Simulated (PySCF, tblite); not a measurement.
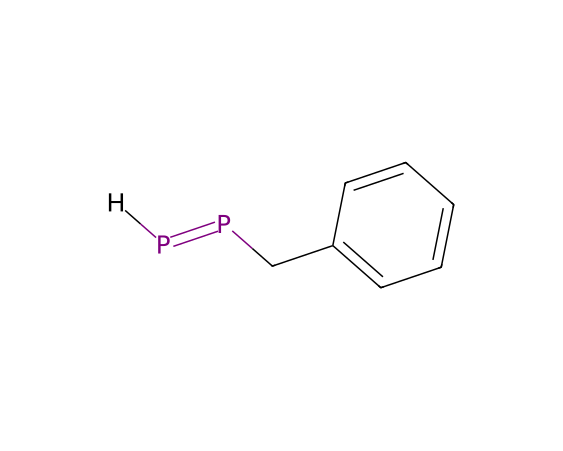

> Transcribe the drawing into SMILES.

[H]/P=P/Cc1ccccc1

> What is the molecular formula?

C7H8P2.

> An optimisation with GFN2-xTB gave a structure of which point group?

C1. Other conformers may differ.

The parts below concern this one geometry. Atoms keep their numbers from picture to picture. The geometry was computed by an optimisation with GFN2-xTB. A GFN2-xTB frequency run at this geometry shows a minimum.

## Shape

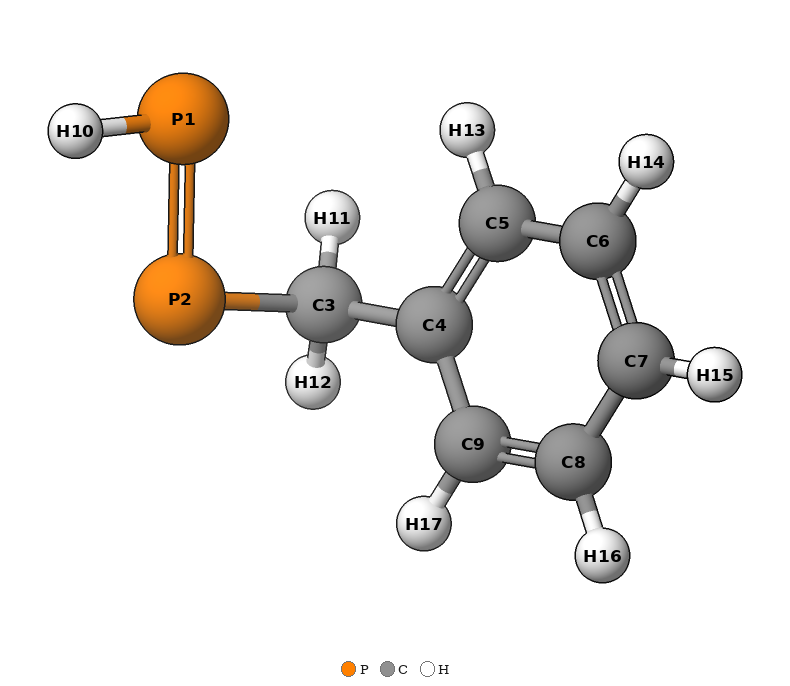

A GFN2-xTB frequency run at this geometry shows a minimum.

> Describe the coordination of atom 9.

C9 has 3 neighbours (C4 at 1.39, C8 at 1.38, H17 at 1.08 Å); the arrangement is trigonal planar.

> Describe the coordination of atom 2.

P2 has 2 neighbours (P1 at 2.02, C3 at 1.88 Å); the arrangement is bent.

> Describe the coordination of atom 7.

C7 has 3 neighbours (C6 at 1.39, C8 at 1.38, H15 at 1.08 Å); the arrangement is trigonal planar.

> How are the neighbours of atom 5 arranged?

C5 has 3 neighbours (C4 at 1.39, C6 at 1.38, H13 at 1.08 Å); the arrangement is trigonal planar.

> What is the dihedral angle C6–C7–C8–C9?

0° in size, that is syn (eclipsed).

## Ring current

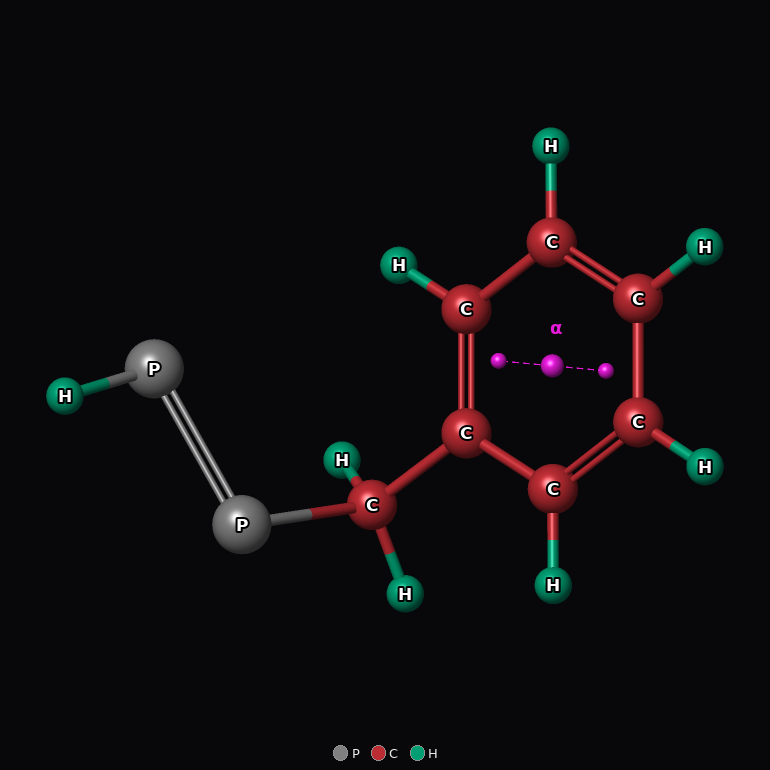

The small points mark where nucleus-independent chemical shifts (NICS) were computed: at the centre of each lettered ring and 1 Å above and below it. A GFN2-xTB frequency run at this geometry shows a minimum. Level of theory: GIAO PBE0/pcSseg-1 NMR shielding, non-relativistic, gas phase (PySCF 2.14.0).

Give NICS(0), NICS(1) and the out-of-plane component NICS(1)zz for each ring (means of the two sides).

```
ring  members  NICS(0)  NICS(1)  NICS(1)zz
   α       C6     −8.4    −11.1      −27.7
```

Values in ppm.

> What do the values say about the ring currents?

Ring α: diatropic, as in an aromatic ring. NICS is one index among several.

## Dipole moment

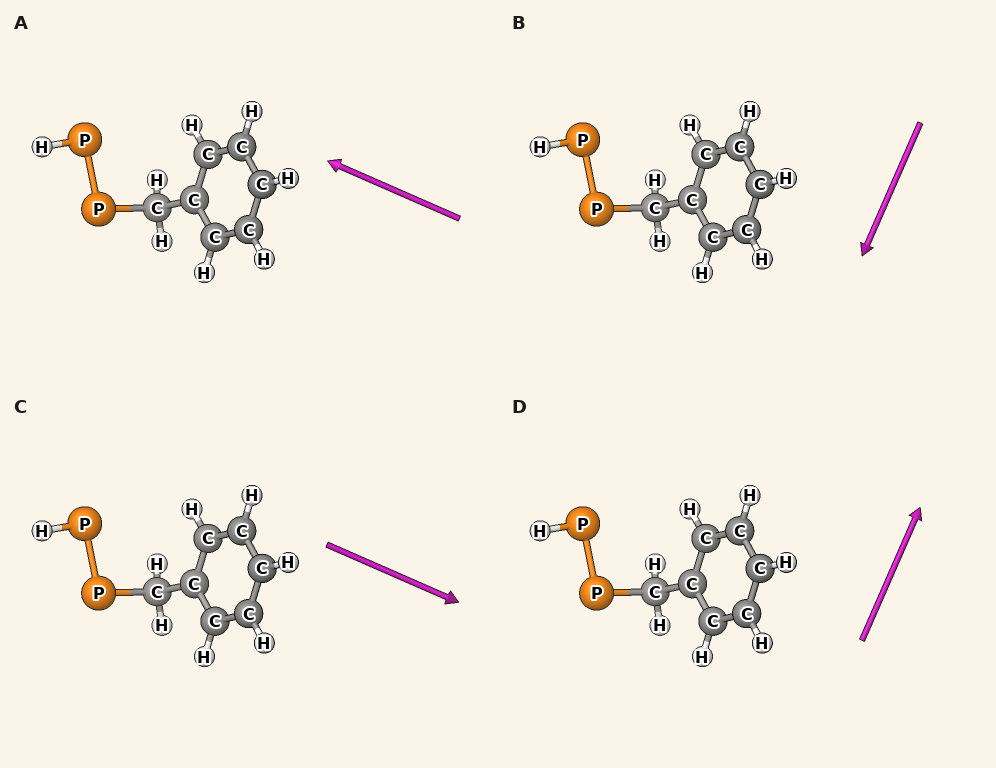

The same molecule four times, each with an arrow. A GFN2-xTB frequency run at this geometry shows a minimum. Method: PBE0/pcSseg-1, gas phase (PySCF 2.14.0).

> Which arrow points along the dipole moment, from the negative to the positive end?

C. The dipole moment is 0.76 D.

## NMR shielding

The questions are on isotropic NMR shieldings of the P atoms. A GFN2-xTB frequency run at this geometry shows a minimum. Properties computed with GIAO PBE0/pcSseg-1 NMR shielding, non-relativistic, gas phase (PySCF 2.14.0).

List the isotropic NMR shieldings of the P atoms.

| atom | σ (ppm) |
| --- | --- |
| P1 | −206.7 |
| P2 | −420.6 |

## Charges

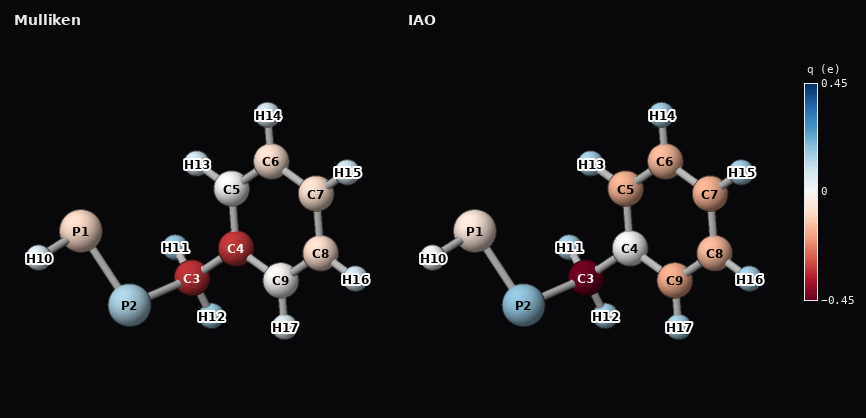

Atomic charges of one calculation by 2 schemes, on one colour scale. A GFN2-xTB frequency run at this geometry shows a minimum. Method: PBE0/pcSseg-1 (PySCF 2.14.0).

> Which scheme gives the most polar picture (largest mean size of the charges)?

The IAO charges are the largest in size here.

> On which atom do the schemes disagree most?

On C4 (from −0.32 to 0.01 e).

List the charges (e), one line for each set of equivalent atoms.

| atom | Mulliken | IAO |
| --- | --- | --- |
| P1 | −0.09 | −0.06 |
| P2 | 0.14 | 0.18 |
| C3 | −0.32 | −0.44 |
| C4 | −0.32 | 0.01 |
| C5 | 0.00 | −0.16 |
| C6 | −0.07 | −0.14 |
| C7 | −0.08 | −0.16 |
| C8 | −0.07 | −0.15 |
| C9 | −0.01 | −0.16 |
| H10 | 0.06 | 0.00 |
| H11 | 0.17 | 0.16 |
| H12 | 0.17 | 0.16 |
| H13 | 0.08 | 0.15 |
| H14 | 0.09 | 0.15 |
| H15 | 0.09 | 0.15 |
| H16 | 0.09 | 0.15 |
| H17 | 0.07 | 0.15 |

Mulliken values depend strongly on the basis set and can even reverse the polarity of a bond. The geometry is semi-empirical. Around P such bond lengths and angles can be off by a tenth of an ångström or more and by several degrees, and values that hang on the shape move with them.

Time and hardware: one of the runs behind this, the PBE0/pcSseg-1 NMR shielding run (17 atoms in its input), took 46 s on one thread (processor not recorded).
